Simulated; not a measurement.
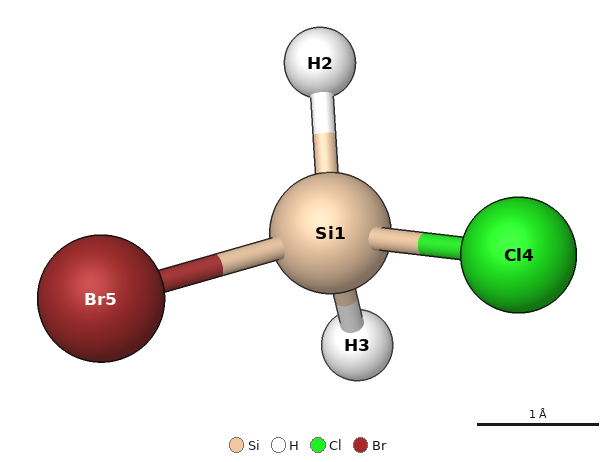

Orthographic view with a scale bar. Computed geometry: PBE0-D4/def2-TZVP optimisation.

Write Cartesian coordinates in Å in the frame of the picture: x to the right, y up, z towards the viewer, origin at the mean of the atomic positions.

```xyz
5
BrClH2Si
Si   0.04   0.05  -0.15
H   -0.05   1.46  -0.58
H    0.26  -0.88  -1.27
Cl   1.60  -0.13   1.16
Br  -1.86  -0.49   0.84
```

The PBE0-D4/def2-TZVP relaxation behind this (5 atoms in its input) took 6.5 s of wall time on 4 threads (processor not recorded). The program was a development build.
